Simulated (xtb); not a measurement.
**singlet C2H4NOSi−, step by step**

Aim: a geometry optimisation (singlet C2H4NOSi−, GFN2-xTB), then the harmonic vibrations (singlet C2H4NOSi−, GFN2-xTB) of C2H4NOSi. 

The results are computed with xtb 6.7.1.

3 further runs of the same task are left out: 3 set aside as unsound or not needed.

## 1. The structure to begin with

C2H4NOSi− has 9 atoms, charge -1, and is taken as a singlet. As SMILES of the parent species, `C[SiH]N=C=O`. The coordinates come from a PBE0-D4/def2-TZVP relaxation. This is one conformer, not always the lowest. That shape belongs to the parent species and isn't relaxed for this state. The run starts from this shape.

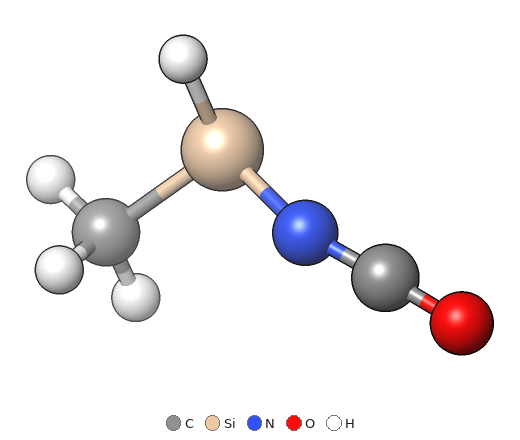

The structure, seen from a chosen angle (carbon grey, silicon light orange, nitrogen blue, oxygen red, hydrogen white).

## 2. A structure relaxation at GFN2-xTB (etemp 50 K) (run 1)

Contents of .CHRG:

```
-1
```

Contents of .UHF:

```
0
```

Contents of coord:

```
$coord
     -0.436148789564      1.769728515712      2.330599229501  c
     -0.036093768980      1.355500549194     -1.146874785035  si
      0.277789740320     -1.797507489744     -1.826609272063  n
     -0.052345413652     -3.821593141831     -2.769771580864  c
     -0.329001318297     -5.822435162584     -3.648872174040  o
      1.181078827891      0.964894159234      3.336122500414  h
     -2.150697302437      0.836392782759      2.996349743207  h
     -0.563516330363      3.776806632677      2.795660828771  h
      2.276175117112      2.650718835013     -2.098540861397  h
$end
```

Run with:

```bash
xtb --etemp 50 -v --norestart --gfn2 --opt vtight -P 1 -- coord | tee xtb.out
```

The log of the run:

```text
* xtb version 6.7.1
$$$$$$$$$$$$$$$$$$$$$$$$$$$$$$$$$$$$$$$$$$$$$$$$$$$$$$$$$$$$$$$$$$$$$$$$
 CONSTRAINTS & SCANS: DEBUG SECTION
$$$$$$$$$$$$$$$$$$$$$$$$$$$$$$$$$$$$$$$$$$$$$$$$$$$$$$$$$$$$$$$$$$$$$$$$
   ID    Z sym.   atoms
    1    6 c      1, 4
    2   14 si     2
    3    7 n      3
    4    8 o      5
    5    1 h      6-9
$$$$$$$$$$$$$$$$$$$$$$$$$$$$$$$$$$$$$$$$$$$$$$$$$$$$$$$$$$$$$$$$$$$$$$$$

           -------------------------------------------------
          |                Calculation Setup                |
           -------------------------------------------------

          program call               : xtb --etemp 50 -v --norestart --gfn2 --opt vtight -P 1 -- coord
          coordinate file            : coord
          xtbhome directory          : .
          path for xtb               : <dir>
          xcontrol input file        : coord
          omp threads                :                     1

           -------------------------------------------------
          |                 G F N 2 - x T B                 |
           -------------------------------------------------

      * Hamiltonian:
        H0-scaling (s, p, d)           1.850000    2.230000    2.230000
        zeta-weighting                 0.500000
      * Dispersion:
        s8                             2.700000
        a1                             0.520000
        a2                             5.000000
        s9                             5.000000
      * Repulsion:
        kExp                           1.500000    1.000000
        rExp                           1.000000
      * Coulomb:
        alpha                          2.000000
        third order                    shell-resolved
        anisotropic                    true
        a3                             3.000000
        a5                             4.000000
        cn-shift                       1.200000
        cn-exp                         4.000000
        max-rad                        5.000000

          ...................................................
          :                      SETUP                      :
          :.................................................:
          :  # basis functions                  30          :
          :  # atomic orbitals                  29          :
          :  # shells                           15          :
          :  # electrons                        28          :
          :  max. iterations                   250          :
          :  Hamiltonian                  GFN2-xTB          :
          :  restarted?                      false          :
          :  GBSA solvation                  false          :
          :  PC potential                    false          :
          :  electronic temp.           50.0000000     K    :
          :  accuracy                    1.0000000          :
          :  -> integral cutoff          0.2500000E+02      :
          :  -> integral neglect         0.1000000E-07      :
          :  -> SCF convergence          0.1000000E-05 Eh   :
          :  -> wf. convergence          0.1000000E-03 e    :
          :  Broyden damping             0.4000000          :
          :  net charge                         -1          :
          :  unpaired electrons                  0          :
          ...................................................

 iter      E             dE          RMSdq      gap      omega  full diag
   1    -15.3328668 -0.153329E+02  0.911E+00    3.21       0.0  T
   2    -15.3876095 -0.547427E-01  0.710E+00    1.96       1.0  T
   3    -15.3989917 -0.113822E-01  0.490E+00    2.87       1.0  T
[... 9 lines of this table left out ...]
  13    -15.4194445 -0.433813E-09  0.321E-04    2.40     103.8  T

   *** convergence criteria satisfied after 13 iterations ***

         #    Occupation            Energy/Eh            Energy/eV
      -------------------------------------------------------------
         1        2.0000           -0.5426259             -14.7656
       ...           ...                  ...                  ...
         8        2.0000           -0.2990444              -8.1374
         9        2.0000           -0.2964934              -8.0680
        10        2.0000           -0.2596772              -7.0662
[... 8 lines of this table left out ...]
        19                          0.1307688               3.5584
       ...                                ...                  ...
        29                          1.5381715              41.8558
      -------------------------------------------------------------
                  HL-Gap            0.0882653 Eh            2.4018 eV
             Fermi-level           -0.0353339 Eh           -0.9615 eV

 SCC (total)                   0 d,  0 h,  0 min,  0.004 sec
 SCC setup                      ...        0 min,  0.000 sec (  1.297%)
 Dispersion                     ...        0 min,  0.000 sec (  0.824%)
 classical contributions        ...        0 min,  0.000 sec (  0.134%)
 integral evaluation            ...        0 min,  0.000 sec ( 12.927%)
 iterations                     ...        0 min,  0.002 sec ( 60.424%)
 molecular gradient             ...        0 min,  0.001 sec ( 23.074%)
 printout                       ...        0 min,  0.000 sec (  1.072%)

[... 3 lines left out ...]
         :: total energy             -15.206443013118 Eh    ::
[... 37 lines left out ...]
          :   energy convergence         0.1000000E-06 Eh   :
          :   grad. convergence          0.2000000E-03 Eh/α :
[... 26 lines left out ...]
 * total energy  :   -15.2064430 Eh     change       -0.1119105E-10 Eh
[... 16 lines left out ...]
 * total energy  :   -15.2187155 Eh     change       -0.1227244E-01 Eh
[... 16 lines left out ...]
 * total energy  :   -15.2179125 Eh     change        0.8029114E-03 Eh
[... 16 lines left out ...]
 * total energy  :   -15.2190448 Eh     change       -0.1132299E-02 Eh
[... 16 lines left out ...]
 * total energy  :   -15.2204619 Eh     change       -0.1417085E-02 Eh
[... 16 lines left out ...]
 * total energy  :   -15.2206833 Eh     change       -0.2213996E-03 Eh
[... 16 lines left out ...]
 * total energy  :   -15.2207401 Eh     change       -0.5677573E-04 Eh
[... 16 lines left out ...]
 * total energy  :   -15.2208152 Eh     change       -0.7511543E-04 Eh
[... 16 lines left out ...]
 * total energy  :   -15.2208676 Eh     change       -0.5238572E-04 Eh
[... 16 lines left out ...]
 * total energy  :   -15.2209296 Eh     change       -0.6194745E-04 Eh
[... 16 lines left out ...]
 * total energy  :   -15.2209644 Eh     change       -0.3488201E-04 Eh
[... 16 lines left out ...]
 * total energy  :   -15.2209746 Eh     change       -0.1015191E-04 Eh
[... 18 lines left out ...]
 * total energy  :   -15.2209840 Eh     change       -0.9375935E-05 Eh
[... 18 lines left out ...]
 * total energy  :   -15.2209911 Eh     change       -0.7151644E-05 Eh
[... 16 lines left out ...]
 * total energy  :   -15.2210053 Eh     change       -0.1414463E-04 Eh
[... 18 lines left out ...]
 * total energy  :   -15.2210148 Eh     change       -0.9562059E-05 Eh
[... 16 lines left out ...]
 * total energy  :   -15.2210415 Eh     change       -0.2666155E-04 Eh
[... 16 lines left out ...]
 * total energy  :   -15.2210720 Eh     change       -0.3052105E-04 Eh
[... 16 lines left out ...]
 * total energy  :   -15.2210655 Eh     change        0.6551389E-05 Eh
[... 16 lines left out ...]
 * total energy  :   -15.2211130 Eh     change       -0.4750880E-04 Eh
[... 27 lines left out ...]
 * total energy  :   -15.2211397 Eh     change       -0.2670753E-04 Eh
[... 16 lines left out ...]
 * total energy  :   -15.2205737 Eh     change        0.5660082E-03 Eh
[... 16 lines left out ...]
 * total energy  :   -15.2211728 Eh     change       -0.5991162E-03 Eh
[... 16 lines left out ...]
 * total energy  :   -15.2211854 Eh     change       -0.1258588E-04 Eh
[... 16 lines left out ...]
 * total energy  :   -15.2212029 Eh     change       -0.1751525E-04 Eh
[... 18 lines left out ...]
 * total energy  :   -15.2212205 Eh     change       -0.1762501E-04 Eh
[... 16 lines left out ...]
 * total energy  :   -15.2212443 Eh     change       -0.2379688E-04 Eh
[... 16 lines left out ...]
 * total energy  :   -15.2212440 Eh     change        0.3431653E-06 Eh
[... 16 lines left out ...]
 * total energy  :   -15.2212700 Eh     change       -0.2602507E-04 Eh
[... 18 lines left out ...]
 * total energy  :   -15.2212741 Eh     change       -0.4117538E-05 Eh
[... 18 lines left out ...]
 * total energy  :   -15.2212773 Eh     change       -0.3223723E-05 Eh
[... 18 lines left out ...]
 * total energy  :   -15.2212785 Eh     change       -0.1187946E-05 Eh
[... 17 lines left out ...]
 * total energy  :   -15.2212787 Eh     change       -0.1974691E-06 Eh
[... 16 lines left out ...]
 * total energy  :   -15.2212789 Eh     change       -0.1471035E-06 Eh
[... 16 lines left out ...]
 * total energy  :   -15.2212790 Eh     change       -0.1383186E-06 Eh
[... 16 lines left out ...]
 * total energy  :   -15.2212791 Eh     change       -0.1429048E-06 Eh
[... 16 lines left out ...]
 * total energy  :   -15.2212792 Eh     change       -0.4431921E-07 Eh
[... 4 lines left out ...]
   *** GEOMETRY OPTIMIZATION CONVERGED AFTER 37 ITERATIONS ***
[... 2 lines left out ...]
 total energy gain   :        -0.0148362 Eh       -9.3098 kcal/mol
[... 15 lines left out ...]
 final structure:
[... 34 lines left out ...]
          |                Final Singlepoint                |
[... 18 lines left out ...]
          :  -> SCF convergence          0.1000000E-05 Eh   :
          :  -> wf. convergence          0.1000000E-03 e    :
[... 10 lines left out ...]
   *** convergence criteria satisfied after 3 iterations ***
[... 16 lines left out ...]
 SCC (total)                   0 d,  0 h,  0 min,  0.002 sec
 SCC setup                      ...        0 min,  0.000 sec (  1.554%)
 Dispersion                     ...        0 min,  0.000 sec (  0.778%)
 classical contributions        ...        0 min,  0.000 sec (  0.233%)
 integral evaluation            ...        0 min,  0.000 sec ( 22.783%)
 iterations                     ...        0 min,  0.001 sec ( 27.839%)
 molecular gradient             ...        0 min,  0.001 sec ( 43.656%)
 printout                       ...        0 min,  0.000 sec (  2.730%)

         :::::::::::::::::::::::::::::::::::::::::::::::::::::
         ::                     SUMMARY                     ::
         :::::::::::::::::::::::::::::::::::::::::::::::::::::
         :: total energy             -15.221279181669 Eh    ::
         :: gradient norm              0.000105471760 Eh/a0 ::
         :: HOMO-LUMO gap              2.791813483624 eV    ::
         ::.................................................::
         :: HOMO orbital eigv.        -2.754964966984 eV    ::
         :: LUMO orbital eigv.         0.036848516640 eV    ::
         ::.................................................::
         :: SCC energy               -15.422284498601 Eh    ::
         :: -> isotropic ES            0.141300839230 Eh    ::
         :: -> anisotropic ES         -0.000399156995 Eh    ::
         :: -> anisotropic XC         -0.002682714037 Eh    ::
         :: -> dispersion             -0.006770104695 Eh    ::
         :: repulsion energy           0.201005316932 Eh    ::
         :: add. restraining           0.000000000000 Eh    ::
         :: total charge              -1.000000000000 e     ::
         ::.................................................::
         :: atomisation energy         2.678172192707 Eh    ::
         :::::::::::::::::::::::::::::::::::::::::::::::::::::

           -------------------------------------------------
          |                Property Printout                |
           -------------------------------------------------

    * Orbital Energies and Occupations

         #    Occupation            Energy/Eh            Energy/eV
      -------------------------------------------------------------
         1        2.0000           -0.5332255             -14.5098
         2        2.0000           -0.4718414             -12.8395
         3        2.0000           -0.4449661             -12.1081
[... 21 lines of this table left out ...]
        25                          0.4109048              11.1813
       ...                                ...                  ...
        29                          1.5110663              41.1182
      -------------------------------------------------------------
                  HL-Gap            0.1025973 Eh            2.7918 eV
             Fermi-level           -0.0499445 Eh           -1.3591 eV

     #   Z          covCN         q      C6AA      α(0)
     1   6          3.643    -0.147    23.722     7.002
     2  14          2.612     0.148   191.695    30.395
     3   7          1.727    -0.384    30.789     8.209
[... 5 lines of this table left out ...]
     9   1          0.906    -0.211    11.676     5.346

 Mol. C6AA /au·bohr⁶  :       1876.641862
 Mol. C8AA /au·bohr⁸  :      61553.502221
 Mol. α(0) /au        :         75.587176

Wiberg/Mayer (AO) data.
largest (>0.10) Wiberg bond orders for each atom

 ---------------------------------------------------------------------------
     #   Z sym  total        # sym  WBO       # sym  WBO       # sym  WBO
 ---------------------------------------------------------------------------
     1   6      3.891 --     8      1.010     7      1.008     6      0.997
                             2      0.814
     2  14      2.484 --     9      0.894     1      0.814     3      0.689
     3   7      3.272 --     4      2.185     2      0.689     5      0.353
     4   6      3.944 --     3      2.185     5      1.686
[... 4 lines of this table left out ...]
     9   1      0.956 --     2      0.894
 ---------------------------------------------------------------------------

Topologies differ in total number of bonds
Writing topology from bond orders to xtbtopo.mol

molecular dipole:
                 x           y           z       tot (Debye)
 q only:       -0.316       1.340       0.660
   full:        0.260       0.555       1.718       4.637
molecular quadrupole (traceless):
                xx          xy          yy          xz          yz          zz
 q only:        8.391      -3.567     -10.655       2.103      -9.238       2.264
  q+dip:       10.739      -1.152     -12.059       0.316      -4.774       1.320
   full:        8.981      -0.860     -11.936      -1.074      -3.966       2.954

           -------------------------------------------------
          |                Geometry Summary                 |
           -------------------------------------------------

      molecular mass/u    :       86.1448416
   center of mass at/Å    :       -0.0769032      -0.4559431      -0.6934038
  moments of inertia/u·Å² :        0.4967930E+02   0.2419673E+03   0.2808023E+03
rotational constants/cm⁻¹ :        0.3393291E+00   0.6966904E-01   0.6003381E-01

 * 6 selected distances

     #   Z          #   Z                                           value/Å
     3   7          4   6                                         1.1743363
     4   6          5   8                                         1.1883270
     1   6          6   1                                         1.0952417
     1   6          7   1                                         1.0924918 (min)
     1   6          8   1                                         1.0935178
     2  14          9   1                                         1.4997794 (max)

 * 4 distinct bonds (by element types)

   Z      Z             #   av. dist./Å        max./Å        min./Å
   1 H    6 C           3     1.0937504     1.0952417     1.0924918
   6 C    7 N           1     1.1743363     1.1743363     1.1743363
   6 C    8 O           1     1.1883270     1.1883270     1.1883270
   1 H   14 Si          1     1.4997794     1.4997794     1.4997794

optimized geometry written to: xtbopt.coord

           -------------------------------------------------
          | TOTAL ENERGY              -15.221279181669 Eh   |
          | GRADIENT NORM               0.000105471760 Eh/α |
          | HOMO-LUMO GAP               2.791813483624 eV   |
           -------------------------------------------------

------------------------------------------------------------------------
 unit  open   action     filename
   10 false : read       coord
   10 false : read       .CHRG
   10 false : read       .UHF
   10 false : read       coord
   10 false : read       coord
   10 false : read       <dir>
   10 false : written    xtbopt.log
   11 false : created    .xtboptok
   10 false : written    charges
   10 false : written    wbo
   10 false : written    xtbtopo.mol
   10 false : written    xtbopt.coord

------------------------------------------------------------------------
------------------------------------------------------------------------
 total:
 * wall-time:     0 d,  0 h,  0 min,  0.114 sec
 *  cpu-time:     0 d,  0 h,  0 min,  0.114 sec
 * ratio c/w:     0.998 speedup
 SCF:
 * wall-time:     0 d,  0 h,  0 min,  0.004 sec
 *  cpu-time:     0 d,  0 h,  0 min,  0.004 sec
 * ratio c/w:     1.000 speedup
 ANC optimizer:
 * wall-time:     0 d,  0 h,  0 min,  0.104 sec
 *  cpu-time:     0 d,  0 h,  0 min,  0.104 sec
 * ratio c/w:     0.997 speedup
```

Standard error:

```text
normal termination of xtb
```

Wall time 0.12 s (1 thread of Arm Neoverse V2, shared host).

The path in brief:

| step | energy from the first frame kept (eV) |
| --- | --- |
| 0 | 0.0000 |
| 2 | -0.3121 |
| 4 | -0.3815 |
| 6 | -0.3890 |
| 8 | -0.3925 |
| 10 | -0.3951 |
| 12 | -0.3957 |
| 14 | -0.3963 |
| 16 | -0.3972 |
| 18 | -0.3979 |
| 20 | -0.3999 |
| 22 | -0.4008 |
| 24 | -0.4016 |
| 26 | -0.4028 |
| 28 | -0.4035 |
| 30 | -0.4037 |
| 32 | -0.4037 |
| 34 | -0.4037 |
| 36 | -0.4037 |

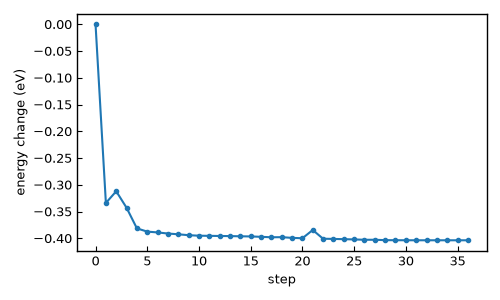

Energy along the run.

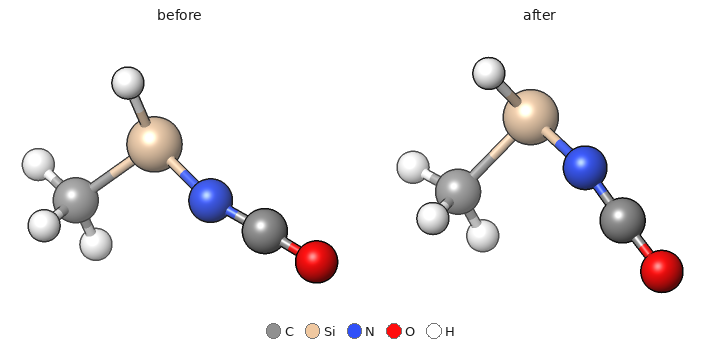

Before and after, at one scale.

After the run. Bond lengths: C1–Si2 1.921 Å, Si2–N3 1.806 Å, N3–C4 1.174 Å, C4–O5 1.188 Å, C1–H6 1.095 Å, C1–H7 1.092 Å, C1–H8 1.094 Å, Si2–H9 1.500 Å. Some angles: C1–Si2–N3 99.6°, Si2–N3–C4 144.5°, N3–C4–O5 174.6°, C1–Si2–H9 100.2°, N3–Si2–H9 94.2°, Si2–C1–H6 114.1°, Si2–C1–H7 110.8°, Si2–C1–H8 110.2°, H6–C1–H7 107.0°, H6–C1–H8 107.5°.

## 3. Anion: vibrational wavenumbers at GFN2-xTB (etemp 50 K) (run 2)

Contents of detailed.inp:

```
$chrg -1
$spin 0
$end
```

Contents of mol.coord:

```
$coord
     -0.439058967796      1.473854096379      2.056418866079  c
     -0.226597059604      1.847471848479     -1.548422689257  si
      0.600044736352     -1.350095932478     -2.406887473152  n
     -0.069768688521     -3.465115205681     -2.354523162239  c
     -0.583887577987     -5.649959859190     -2.424915460381  o
      1.168285382027      0.480311689096      2.900786293084  h
     -2.139302253905      0.428816652200      2.584880776831  h
     -0.566691070253      3.328431315087      2.958876474155  h
      2.424216261715      2.818753282014     -1.798149996626  h
$end
```

Run with:

```bash
xtb mol.coord --gfn 2 --hess --etemp 50 -I detailed.inp -v --norestart > xtb.out
```

The log of the run, shortened:

```text
* xtb version 6.7.1
[...]
          :  # basis functions                  30          :
[...]
          :  # electrons                        28          :
[...]
          :  Hamiltonian                  GFN2-xTB          :
[...]
          :  net charge                         -1          :
          :  unpaired electrons                  0          :
[...]
   *** convergence criteria satisfied after 13 iterations ***
[...]
         ::                     SUMMARY                     ::
         :::::::::::::::::::::::::::::::::::::::::::::::::::::
         :: total energy             -15.221279181835 Eh    ::
         :: gradient norm              0.000097728490 Eh/a0 ::
         :: HOMO-LUMO gap              2.791797607263 eV    ::
         ::.................................................::
         :: HOMO orbital eigv.        -2.754972965118 eV    ::
         :: LUMO orbital eigv.         0.036824642146 eV    ::
         ::.................................................::
         :: SCC energy               -15.422286074650 Eh    ::
         :: -> isotropic ES            0.141301520383 Eh    ::
         :: -> anisotropic ES         -0.000399312925 Eh    ::
         :: -> anisotropic XC         -0.002682669954 Eh    ::
         :: -> dispersion             -0.006770095007 Eh    ::
         :: repulsion energy           0.201006892815 Eh    ::
         :: add. restraining           0.000000000000 Eh    ::
         :: total charge              -1.000000000000 e     ::
[...]
        14        2.0000           -0.1012436              -2.7550 (HOMO)
        15                          0.0013537               0.0368 (LUMO)
[...]
molecular dipole:
                 x           y           z       tot (Debye)
 q only:       -0.316       1.340       0.660
   full:        0.260       0.555       1.718       4.637
molecular quadrupole (traceless):
[...]
          | TOTAL ENERGY              -15.221279181855 Eh   |
          | TOTAL ENTHALPY            -15.157477776338 Eh   |
          | TOTAL FREE ENERGY         -15.196151734124 Eh   |
          | GRADIENT NORM               0.000096831599 Eh/α |
[...]
```

Standard error:

```text
normal termination of xtb
```

It took 0.16 s on 1 thread of Arm Neoverse V2, shared host.

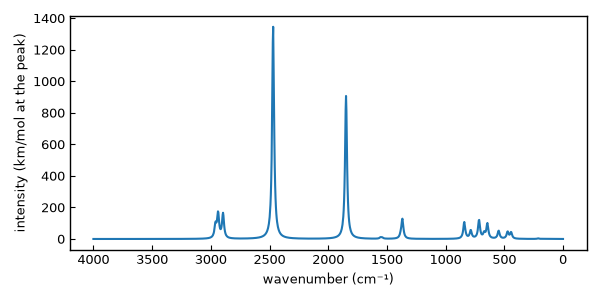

Harmonic infrared spectrum, unscaled, lines broadened by 10 cm⁻¹.

[end of part 1 of 2]
